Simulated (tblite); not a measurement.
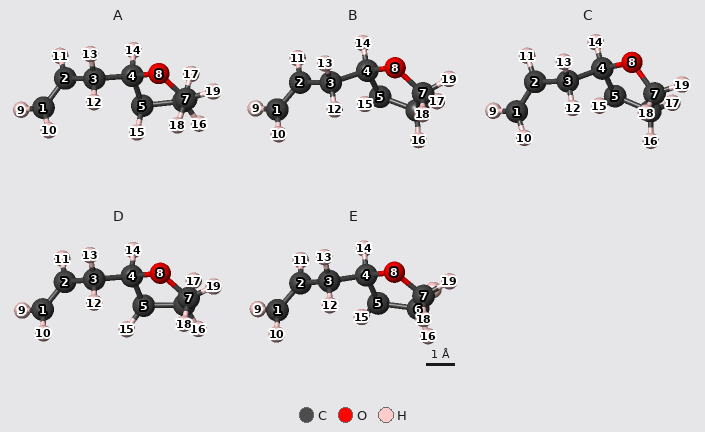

5 geometries from one relaxation of C7H11O (multiplicity 2), in shuffled order. Style: ball-and-stick. Shown at a tilt.

These are results of tblite 0.8.0, GFN2-xTB geometry optimisation, gas phase, not measurements. 

Q: Put them in the order of the run, from the start to the converged end.

A: A, D, E, B, C. They are steps 0, 13, 24, 47, 124, at +1.140 eV, +0.317 eV, +0.150 eV, +0.043 eV relative to the last. The energy falls by 1.140 eV in 124 geometry steps. The atom that moves furthest after the best rigid fit is H15 (1.81 Å). By element the largest moves are H 1.81 Å, O 0.49 Å, C 0.46 Å. Near-neighbour distances that change, for instance: C5–H15 1.131 → 1.070 Å, C3–C4 1.509 → 1.563 Å, C5–C6 1.520 → 1.479 Å, C3–H13 1.125 → 1.092 Å. Among the angles between lasting bonds that change: C6–C5–H15 104.7° → 125.7°, C4–C5–H15 107.7° → 124.2°, C4–C5–C6 97.9° → 109.8°.

Time and hardware: the GFN2-xTB geometry optimisation behind this (19 atoms in its input) took 0.74 s (wall time) on one thread of Intel Xeon Platinum 8488C, with a peak memory of 0.18 GiB. The host was shared with other jobs.
